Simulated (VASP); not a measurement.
VMoS₃: geometry relaxation (part 1 of 8)

- system: VMoS₃ (P4/mmm, 5 atoms in the cell)
- method: Kohn-Sham DFT of a periodic cell, PBE, VASP PAW PBE potentials, recommended, spin-polarised (VASP 6.6.1)

The structure was built on a prototype by a generator; it need not be a known phase. The run did not end well.

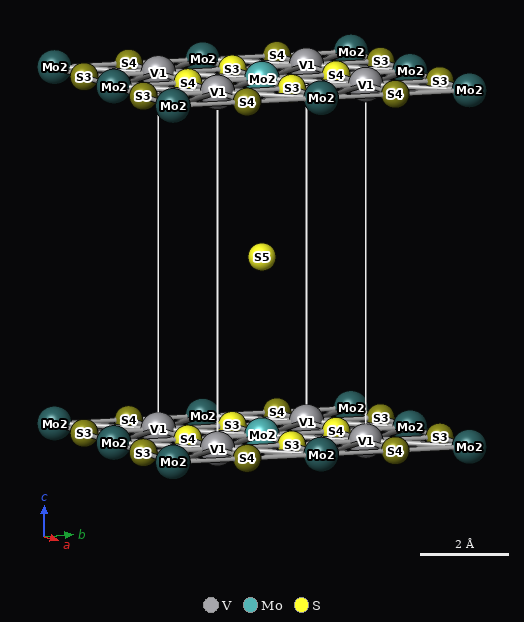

Fig. 1: The input geometry (ball-and-stick view of the cell of the calculation, seen slightly off an axis; neighbours outside the cell are drawn fainter; atoms are numbered from 1 in the order of the input). An atom can appear more than once, as a periodic image.

INCAR
```
PREC     = Normal         # precision mode
ENCUT    = 520            # plane-wave cutoff, eV
EDIFF    = 1E-4           # SCF threshold, eV
ISMEAR   = 0              # smearing method
SIGMA    = 0.15           # smearing width, eV
LREAL    = False          # projectors in reciprocal space
LASPH    = True           # aspherical terms in the spheres
NELM     = 60             # most SCF steps
ALGO     = Fast           # electronic algorithm
ISIF     = 3              # what is computed and relaxed
LWAVE    = False          # write WAVECAR
LCHARG   = False          # write CHGCAR
ISPIN    = 2              # spin polarisation
MAGMOM   = 2 1 0 0 0      # initial moments
LORBIT   = 11             # projections on sites
LMAXMIX  = 4              # l up to which the mixer works
GGA      = PE             # functional
IBRION   = 2              # ionic algorithm
NSW      = 24             # ionic steps
EDIFFG   = -0.08          # ionic threshold
```

KPOINTS
```
Automatic mesh
0
Gamma
  4 4 2
```

POSCAR
```
VMoS3
1.0
    3.6337930900      0.0000000000      0.0000000000
    0.0000000000      3.6337930900      0.0000000000
    0.0000000000      0.0000000000      8.1838395000
V Mo S
1 1 3
Direct
    0.0000000000      0.0000000000      0.0000000000
    0.5000000000      0.5000000000      0.0000000000
    0.0000000000      0.5000000000      0.0000000000
    0.5000000000      0.0000000000      0.0000000000
    0.5000000000      0.5000000000      0.5000000000
```

Machine: 1 thread of Intel Xeon (Sapphire Rapids), 256 GiB of memory available, shared host.

Launch command:
```bash
cat potpaw_PBE.64/V_sv/POTCAR potpaw_PBE.64/Mo_sv/POTCAR potpaw_PBE.64/S/POTCAR > POTCAR
mpirun -np 1 vasp_std > vasp.out
```

OSZICAR
```
N       E                     dE             d eps       ncg     rms          rms(c)
DAV:   1     0.530516654932E+03    0.53052E+03   -0.24965E+04  1552   0.149E+03
DAV:   2     0.233359780506E+02   -0.50718E+03   -0.49375E+03  1628   0.437E+02
DAV:   3    -0.597479026580E+01   -0.29311E+02   -0.27874E+02  1660   0.105E+02
DAV:   4    -0.684314822344E+01   -0.86836E+00   -0.85451E+00  1619   0.170E+01
DAV:   5    -0.687036093260E+01   -0.27213E-01   -0.27195E-01  1748   0.267E+00    0.112E+02
RMM:   6    -0.919413628527E+01   -0.23238E+01   -0.88851E+00  1403   0.149E+01    0.598E+01
RMM:   7    -0.234265141698E+02   -0.14232E+02   -0.12142E+01  1474   0.180E+01    0.334E+01
RMM:   8    -0.748515852002E+01    0.15941E+02   -0.88489E+00  1453   0.176E+01    0.227E+01
RMM:   9    -0.439827124886E+01    0.30869E+01   -0.31834E+00  1414   0.129E+01    0.744E+00
RMM:  10    -0.431939575961E+01    0.78875E-01   -0.37324E-01  1399   0.304E+00    0.435E+00
RMM:  11    -0.423543460742E+01    0.83961E-01   -0.34624E-01  1437   0.286E+00    0.217E+00
RMM:  12    -0.424425519497E+01   -0.88206E-02   -0.73890E-02  1416   0.128E+00    0.113E+00
RMM:  13    -0.425098917243E+01   -0.67340E-02   -0.16384E-02  1423   0.723E-01    0.101E+00
RMM:  14    -0.424804408327E+01    0.29451E-02   -0.48065E-03  1321   0.357E-01    0.818E-01
RMM:  15    -0.424418705169E+01    0.38570E-02   -0.37858E-03  1399   0.344E-01    0.210E-01
RMM:  16    -0.424455644428E+01   -0.36939E-03   -0.11530E-03  1239   0.181E-01    0.199E-01
RMM:  17    -0.424504567337E+01   -0.48923E-03   -0.50769E-04   972   0.104E-01    0.197E-01
RMM:  18    -0.424506289673E+01   -0.17223E-04   -0.66753E-05   740   0.454E-02
   1 F= -.42450629E+01 E0= -.42038293E+01  d E =-.424506E+01  mag=     0.0799
       N       E                     dE             d eps       ncg     rms          rms(c)
DAV:   1    -0.919108187242E+03   -0.91486E+03   -0.24124E+04  2007   0.756E+02    0.185E+02
RMM:   2    -0.213890823121E+03    0.70522E+03   -0.12163E+03  1506   0.198E+02    0.931E+01
RMM:   3    -0.111326453118E+03    0.10256E+03   -0.19745E+02  1424   0.772E+01    0.109E+02
RMM:   4    -0.190632774933E+02    0.92263E+02   -0.66011E+01  1528   0.401E+01    0.780E+01
RMM:   5    -0.177744068676E+02    0.12889E+01   -0.26181E+01  1447   0.295E+01    0.710E+01
RMM:   6     0.168170526416E+02    0.34591E+02   -0.12210E+02  1767   0.400E+01    0.367E+01
RMM:   7     0.273771202009E+02    0.10560E+02   -0.17842E+01  1696   0.144E+01    0.352E+01
RMM:   8     0.327716796727E+02    0.53946E+01   -0.16742E+00  1649   0.111E+01    0.263E+01
RMM:   9     0.364229454305E+02    0.36513E+01   -0.19877E+00  1672   0.667E+00    0.211E+01
RMM:  10     0.355201840661E+02   -0.90276E+00    0.13527E+00  1750   0.519E+00    0.247E+01
RMM:  11     0.347102101539E+02   -0.80997E+00   -0.86336E+00  1925   0.111E+01    0.214E+01
RMM:  12     0.365829638528E+02    0.18728E+01   -0.17220E-01  1710   0.551E+00    0.162E+01
RMM:  13     0.370344343822E+02    0.45147E+00   -0.20969E-01  1723   0.247E+00    0.147E+01
RMM:  14     0.367047435996E+02   -0.32969E+00    0.26456E-02  1767   0.189E+00    0.155E+01
RMM:  15     0.367148095220E+02    0.10066E-01   -0.17417E-01  1819   0.140E+00    0.154E+01
RMM:  16     0.367331817350E+02    0.18372E-01   -0.48136E-02  1816   0.126E+00    0.151E+01
RMM:  17     0.363740848926E+02   -0.35910E+00   -0.18521E-01  1874   0.162E+00    0.153E+01
RMM:  18     0.361781886338E+02   -0.19590E+00   -0.15735E-02  1793   0.134E+00    0.154E+01
RMM:  19     0.361267036020E+02   -0.51485E-01   -0.63851E-01  2120   0.353E+00    0.124E+01
RMM:  20     0.356100268163E+02   -0.51668E+00   -0.16292E-01  2070   0.295E+00    0.117E+01
RMM:  21     0.354840275214E+02   -0.12600E+00   -0.47250E-01  2011   0.264E+00    0.108E+01
RMM:  22     0.378138739115E+02    0.23298E+01   -0.16984E+00  2227   0.515E+00    0.961E+00
RMM:  23     0.378574670084E+02    0.43593E-01   -0.79447E-02  1986   0.226E+00    0.864E+00
RMM:  24     0.368506711620E+02   -0.10068E+01   -0.57187E-01  2043   0.330E+00    0.868E+00
RMM:  25     0.367389886125E+02   -0.11168E+00    0.91627E-02  1896   0.156E+00    0.105E+01
RMM:  26     0.369480043770E+02    0.20902E+00   -0.15318E-01  1895   0.146E+00    0.117E+01
RMM:  27     0.365656725366E+02   -0.38233E+00   -0.10224E-01  1952   0.231E+00    0.132E+01
RMM:  28     0.364685368456E+02   -0.97136E-01   -0.20927E-03  1898   0.144E+00    0.133E+01
RMM:  29     0.368306925900E+02    0.36216E+00   -0.20731E-01  1986   0.183E+00    0.121E+01
RMM:  30     0.370009953814E+02    0.17030E+00   -0.10500E+00  2357   0.523E+00    0.135E+01
RMM:  31     0.369197644337E+02   -0.81231E-01   -0.93371E-02  2078   0.258E+00    0.136E+01
RMM:  32     0.369124659740E+02   -0.72985E-02    0.84350E-02  1949   0.104E+00    0.136E+01
RMM:  33     0.369116249215E+02   -0.84105E-03    0.33429E-03  1780   0.803E-01    0.135E+01
RMM:  34     0.369154476810E+02    0.38228E-02    0.78145E-03  1893   0.808E-01    0.133E+01
RMM:  35     0.368191403105E+02   -0.96307E-01   -0.13737E-01  2137   0.126E+00    0.127E+01
RMM:  36     0.367504705545E+02   -0.68670E-01    0.55939E-02  1908   0.950E-01    0.131E+01
RMM:  37     0.367626022184E+02    0.12132E-01   -0.86232E-02  1956   0.948E-01    0.129E+01
RMM:  38     0.367308182967E+02   -0.31784E-01    0.49524E-02  1752   0.729E-01    0.130E+01
RMM:  39     0.368555634772E+02    0.12475E+00   -0.34593E-01  2231   0.180E+00    0.133E+01
RMM:  40     0.371428529828E+02    0.28729E+00   -0.23845E-01  2290   0.229E+00    0.132E+01
RMM:  41     0.371574230868E+02    0.14570E-01   -0.77976E-03  1869   0.904E-01    0.131E+01
RMM:  42     0.371440738491E+02   -0.13349E-01   -0.10811E-01  2196   0.183E+00    0.127E+01
RMM:  43     0.369803219792E+02   -0.16375E+00   -0.13573E+00  2469   0.436E+00    0.134E+01
RMM:  44     0.370556622225E+02    0.75340E-01    0.32252E-02  2224   0.186E+00    0.103E+01
RMM:  45     0.370399067448E+02   -0.15755E-01   -0.65307E-02  2027   0.123E+00    0.912E+00
RMM:  46     0.374716478380E+02    0.43174E+00   -0.43291E-02  2142   0.168E+00    0.896E+00
RMM:  47     0.367680904035E+02   -0.70356E+00   -0.17037E-01  2223   0.192E+00    0.813E+00
RMM:  48     0.360702573309E+02   -0.69783E+00   -0.20543E-01  2177   0.195E+00    0.819E+00
RMM:  49     0.358408969768E+02   -0.22936E+00   -0.14262E-01  2107   0.145E+00    0.895E+00
RMM:  50     0.361029834081E+02    0.26209E+00   -0.11215E-01  2167   0.201E+00    0.953E+00
RMM:  51     0.367178785476E+02    0.61490E+00   -0.25183E-01  2286   0.213E+00    0.955E+00
RMM:  52     0.361421708959E+02   -0.57571E+00   -0.19560E-01  2283   0.236E+00    0.100E+01
RMM:  53     0.359698825888E+02   -0.17229E+00    0.76473E-02  2054   0.127E+00    0.116E+01
RMM:  54     0.360861580979E+02    0.11628E+00   -0.22354E-02  2030   0.111E+00    0.136E+01
RMM:  55     0.360971135746E+02    0.10955E-01   -0.23534E-02  1886   0.827E-01    0.146E+01
RMM:  56     0.361614184781E+02    0.64305E-01   -0.25001E-02  1936   0.850E-01    0.136E+01
RMM:  57     0.359455594542E+02   -0.21586E+00   -0.36993E-01  2416   0.277E+00    0.491E+00
RMM:  58     0.357640886007E+02   -0.18147E+00   -0.11656E-01  2276   0.206E+00    0.431E+00
RMM:  59     0.358105574600E+02    0.46469E-01   -0.81660E-02  2166   0.127E+00    0.274E+00
RMM:  60     0.357140438424E+02   -0.96514E-01   -0.27034E-02  2153   0.155E+00
   2 F= 0.35714044E+02 E0= 0.35791668E+02  d E =0.399591E+02  mag=    -4.2416
       N       E                     dE             d eps       ncg     rms          rms(c)
DAV:   1    -0.200085799313E+03   -0.23590E+03   -0.49122E+03  1482   0.440E+02    0.152E+02
RMM:   2    -0.226928635463E+02    0.17739E+03   -0.60543E+02  1594   0.166E+02    0.491E+01
RMM:   3    -0.259297657197E+02   -0.32369E+01   -0.19700E+02  1491   0.689E+01    0.412E+01
RMM:   4    -0.283452384787E+02   -0.24155E+01   -0.58605E+01  1508   0.371E+01    0.503E+01
RMM:   5    -0.228991951066E+02    0.54460E+01   -0.20666E+01  1539   0.218E+01    0.453E+01
RMM:   6    -0.266975941819E+02   -0.37984E+01   -0.80061E+00  1683   0.106E+01    0.370E+01
RMM:   7    -0.273940774679E+02   -0.69648E+00   -0.99752E+00  1596   0.132E+01    0.375E+01
RMM:   8    -0.275803967229E+02   -0.18632E+00   -0.99869E+00  1619   0.140E+01    0.171E+01
RMM:   9    -0.255303476370E+02    0.20500E+01   -0.23874E+00  1507   0.883E+00    0.159E+01
RMM:  10    -0.239529353782E+02    0.15774E+01   -0.11248E+00  1553   0.538E+00    0.802E+00
RMM:  11    -0.230715358670E+02    0.88140E+00   -0.99430E-01  1612   0.327E+00    0.868E+00
RMM:  12    -0.225820047427E+02    0.48953E+00   -0.43772E-01  1688   0.246E+00    0.546E+00
RMM:  13    -0.226595926818E+02   -0.77588E-01   -0.40577E-01  1678   0.199E+00    0.710E+00
RMM:  14    -0.225641867014E+02    0.95406E-01   -0.57133E-01  1707   0.174E+00    0.407E+00
RMM:  15    -0.226537231678E+02   -0.89536E-01   -0.58727E-01  1725   0.124E+00    0.352E+00
RMM:  16    -0.226759309152E+02   -0.22208E-01   -0.37752E-01  1755   0.910E-01    0.353E+00
RMM:  17    -0.227307145622E+02   -0.54784E-01   -0.32625E-01  1856   0.146E+00    0.427E+00
RMM:  18    -0.226615202619E+02    0.69194E-01    0.16266E-02  1837   0.149E+00    0.179E+00
RMM:  19    -0.226881130716E+02   -0.26593E-01   -0.69874E-02  1750   0.112E+00    0.123E+00
RMM:  20    -0.227155448097E+02   -0.27432E-01   -0.21914E-04  1691   0.945E-01    0.187E+00
RMM:  21    -0.226932667202E+02    0.22278E-01   -0.57214E-03  1669   0.907E-01    0.210E+00
RMM:  22    -0.226647113024E+02    0.28555E-01   -0.94292E-02  1876   0.124E+00    0.187E+00
RMM:  23    -0.226765709498E+02   -0.11860E-01   -0.84648E-02  1848   0.951E-01    0.297E+00
RMM:  24    -0.227132918818E+02   -0.36721E-01   -0.25675E-01  1678   0.712E-01    0.292E+00
RMM:  25    -0.227377637678E+02   -0.24472E-01   -0.14351E-01  1478   0.478E-01    0.300E+00
RMM:  26    -0.227373657510E+02    0.39802E-03   -0.35418E-02  1728   0.583E-01    0.234E+00
RMM:  27    -0.228011784831E+02   -0.63813E-01   -0.23047E-01  2311   0.155E+00    0.233E+00
RMM:  28    -0.229270310692E+02   -0.12585E+00   -0.30439E-01  2232   0.154E+00    0.357E+00
RMM:  29    -0.227864503557E+02    0.14058E+00    0.46412E-02  2175   0.151E+00    0.199E+00
RMM:  30    -0.227573057538E+02    0.29145E-01   -0.89562E-02  2090   0.935E-01    0.155E+00
RMM:  31    -0.227349160958E+02    0.22390E-01   -0.16564E-02  2039   0.786E-01    0.834E-01
RMM:  32    -0.227402274305E+02   -0.53113E-02    0.65558E-04  1556   0.484E-01    0.704E-01
RMM:  33    -0.227449855354E+02   -0.47581E-02    0.70463E-03  1481   0.386E-01    0.841E-01
RMM:  34    -0.227395473809E+02    0.54382E-02    0.26273E-03  1490   0.370E-01    0.685E-01
RMM:  35    -0.227330379351E+02    0.65094E-02   -0.93859E-03  1731   0.476E-01    0.557E-01
RMM:  36    -0.227322120547E+02    0.82588E-03   -0.13476E-03  1389   0.324E-01    0.511E-01
RMM:  37    -0.227317775579E+02    0.43450E-03    0.43457E-03  1128   0.261E-01    0.505E-01
RMM:  38    -0.227316367208E+02    0.14084E-03    0.12737E-03   991   0.231E-01    0.504E-01
RMM:  39    -0.227313886501E+02    0.24807E-03    0.16477E-03   862   0.219E-01    0.503E-01
RMM:  40    -0.227313272277E+02    0.61422E-04    0.14769E-03   726   0.211E-01    0.499E-01
RMM:  41    -0.227312076415E+02    0.11959E-03    0.14189E-03   675   0.205E-01    0.501E-01
RMM:  42    -0.227311205511E+02    0.87090E-04    0.12365E-03   670   0.201E-01    0.500E-01
RMM:  43    -0.227310186845E+02    0.10187E-03    0.98100E-04   618   0.197E-01    0.503E-01
RMM:  44    -0.227309281895E+02    0.90495E-04    0.99183E-04   667   0.195E-01
   3 F= -.22730928E+02 E0= -.22636646E+02  d E =-.184859E+02  mag=    -3.2421
       N       E                     dE             d eps       ncg     rms          rms(c)
DAV:   1    -0.328737373014E+02   -0.10143E+02   -0.15479E+02  1566   0.911E+01    0.269E+01
RMM:   2    -0.548021019954E+02   -0.21928E+02   -0.14275E+02  1587   0.660E+01    0.380E+01
RMM:   3    -0.254491962106E+02    0.29353E+02   -0.18103E+01  1415   0.234E+01    0.130E+01
RMM:   4    -0.280973729652E+02   -0.26482E+01   -0.58441E+00  1462   0.128E+01    0.202E+01
RMM:   5    -0.263950763631E+02    0.17023E+01   -0.20824E+00  1489   0.630E+00    0.139E+01
RMM:   6    -0.259813565469E+02    0.41372E+00   -0.72865E-01  1617   0.282E+00    0.639E+00
RMM:   7    -0.264016410777E+02   -0.42028E+00   -0.47559E-01  1561   0.235E+00    0.607E+00
RMM:   8    -0.264654897960E+02   -0.63849E-01   -0.10337E+00  1663   0.266E+00    0.581E+00
RMM:   9    -0.264789696734E+02   -0.13480E-01   -0.67346E-01  1750   0.263E+00    0.492E+00
RMM:  10    -0.270662633418E+02   -0.58729E+00   -0.63147E-01  1711   0.236E+00    0.453E+00
RMM:  11    -0.272017366639E+02   -0.13547E+00   -0.29912E-01  1617   0.139E+00    0.474E+00
RMM:  12    -0.270338166660E+02    0.16792E+00   -0.11167E-01  1558   0.133E+00    0.463E+00
RMM:  13    -0.268575947707E+02    0.17622E+00   -0.18008E-01  1829   0.199E+00    0.528E+00
RMM:  14    -0.267418225099E+02    0.11577E+00   -0.19418E-01  1835   0.195E+00    0.448E+00
RMM:  15    -0.266496228452E+02    0.92200E-01   -0.17528E-01  1750   0.141E+00    0.485E+00
RMM:  16    -0.266657978226E+02   -0.16175E-01   -0.61743E-02  1553   0.500E-01    0.478E+00
RMM:  17    -0.266876730477E+02   -0.21875E-01   -0.27508E-02  1573   0.598E-01    0.480E+00
RMM:  18    -0.266591453562E+02    0.28528E-01   -0.16709E-01  2176   0.188E+00    0.415E+00
RMM:  19    -0.265297651811E+02    0.12938E+00   -0.46602E-02  1767   0.746E-01    0.364E+00
RMM:  20    -0.264926459515E+02    0.37119E-01   -0.47966E-02  1846   0.964E-01    0.340E+00
RMM:  21    -0.264569526891E+02    0.35693E-01   -0.40913E-02  1676   0.687E-01    0.236E+00
RMM:  22    -0.264698441446E+02   -0.12891E-01   -0.20813E-02  1537   0.432E-01    0.214E+00
RMM:  23    -0.264555811090E+02    0.14263E-01   -0.84887E-03  1504   0.456E-01    0.244E+00
RMM:  24    -0.264840008604E+02   -0.28420E-01   -0.66675E-02  2085   0.118E+00    0.156E+00
RMM:  25    -0.265054050042E+02   -0.21404E-01   -0.40797E-02  1906   0.613E-01    0.148E+00
RMM:  26    -0.265288825043E+02   -0.23478E-01   -0.67655E-02  2180   0.105E+00    0.757E-01
RMM:  27    -0.265435859054E+02   -0.14703E-01   -0.42683E-02  1803   0.560E-01    0.107E+00
RMM:  28    -0.265460256225E+02   -0.24397E-02   -0.14886E-02  1360   0.279E-01    0.109E+00
RMM:  29    -0.265474047332E+02   -0.13791E-02   -0.11825E-02  1399   0.253E-01    0.150E+00
RMM:  30    -0.265442820585E+02    0.31227E-02   -0.18582E-02  1901   0.482E-01    0.546E-01
RMM:  31    -0.265528813888E+02   -0.85993E-02   -0.18962E-02  1673   0.406E-01    0.780E-01
RMM:  32    -0.265574486172E+02   -0.45672E-02   -0.21575E-02  1343   0.205E-01    0.850E-01
RMM:  33    -0.265545374526E+02    0.29112E-02   -0.36466E-03  1132   0.176E-01    0.756E-01
RMM:  34    -0.265505613300E+02    0.39761E-02   -0.30228E-03  1418   0.281E-01    0.779E-01
RMM:  35    -0.265471096823E+02    0.34516E-02   -0.23667E-03  1660   0.340E-01    0.616E-01
RMM:  36    -0.265314599782E+02    0.15650E-01   -0.42076E-02  2092   0.105E+00    0.580E-01
RMM:  37    -0.265341829380E+02   -0.27230E-02   -0.11298E-02  1651   0.387E-01    0.632E-01
RMM:  38    -0.265368537821E+02   -0.26708E-02   -0.24474E-04  1274   0.203E-01    0.615E-01
RMM:  39    -0.265425330095E+02   -0.56792E-02   -0.22644E-02  1867   0.733E-01    0.465E-01
RMM:  40    -0.265606136789E+02   -0.18081E-01   -0.76306E-02  2205   0.125E+00    0.118E+00
RMM:  41    -0.265691670489E+02   -0.85534E-02   -0.18539E-02  1556   0.454E-01    0.118E+00
RMM:  42    -0.265682270758E+02    0.93997E-03   -0.69652E-03  1100   0.165E-01    0.114E+00
RMM:  43    -0.265777703436E+02   -0.95433E-02   -0.12243E-02  1447   0.282E-01    0.132E+00
RMM:  44    -0.265711159466E+02    0.66544E-02    0.10085E-03  1433   0.355E-01    0.141E+00
RMM:  45    -0.265663259787E+02    0.47900E-02   -0.93190E-04  1272   0.192E-01    0.127E+00
RMM:  46    -0.265729248770E+02   -0.65989E-02   -0.26503E-03  1362   0.209E-01    0.141E+00
RMM:  47    -0.265554958473E+02    0.17429E-01   -0.48681E-03  1703   0.516E-01    0.110E+00
RMM:  48    -0.265539811519E+02    0.15147E-02   -0.80829E-04  1403   0.227E-01    0.103E+00
RMM:  49    -0.265491465170E+02    0.48346E-02   -0.22469E-03  1632   0.326E-01    0.103E+00
RMM:  50    -0.265472150532E+02    0.19315E-02   -0.22711E-03  1359   0.206E-01    0.997E-01
RMM:  51    -0.265457150140E+02    0.15000E-02   -0.10721E-03  1261   0.175E-01    0.976E-01
RMM:  52    -0.265415839588E+02    0.41311E-02   -0.54550E-03  1623   0.320E-01    0.914E-01
RMM:  53    -0.265428368641E+02   -0.12529E-02   -0.70797E-04  1027   0.127E-01    0.978E-01
RMM:  54    -0.265425041404E+02    0.33272E-03   -0.48106E-04   930   0.744E-02    0.103E+00
RMM:  55    -0.265432729242E+02   -0.76878E-03   -0.57729E-04   984   0.110E-01    0.980E-01
RMM:  56    -0.265449298632E+02   -0.16569E-02   -0.22336E-03  1263   0.205E-01    0.943E-01
RMM:  57    -0.265358491601E+02    0.90807E-02   -0.24563E-02  2150   0.900E-01    0.136E+00
RMM:  58    -0.265387310473E+02   -0.28819E-02   -0.47699E-03  1284   0.213E-01    0.137E+00
RMM:  59    -0.265399731895E+02   -0.12421E-02   -0.17365E-03  1130   0.165E-01    0.130E+00
RMM:  60    -0.265387964993E+02    0.11767E-02   -0.81954E-04  1107   0.134E-01
   4 F= -.26538796E+02 E0= -.26468939E+02  d E =-.222937E+02  mag=    -1.2528
       N       E                     dE             d eps       ncg     rms          rms(c)
DAV:   1    -0.833657215227E+02   -0.56826E+02   -0.14958E+03  1402   0.302E+02    0.962E+01
RMM:   2    -0.446422327167E+02    0.38723E+02   -0.24625E+02  1524   0.110E+02    0.367E+01
RMM:   3    -0.492221162071E+02   -0.45799E+01   -0.68927E+01  1418   0.495E+01    0.299E+01
RMM:   4    -0.333292167311E+02    0.15893E+02   -0.22788E+01  1425   0.332E+01    0.164E+01
```

Cost: the PBE cell relaxation behind this (5 atoms in its input) lasted 20 min of wall time on one MPI rank of Intel Xeon Platinum 8488C (Sapphire Rapids). The machine was shared with other jobs, which can slow a run.
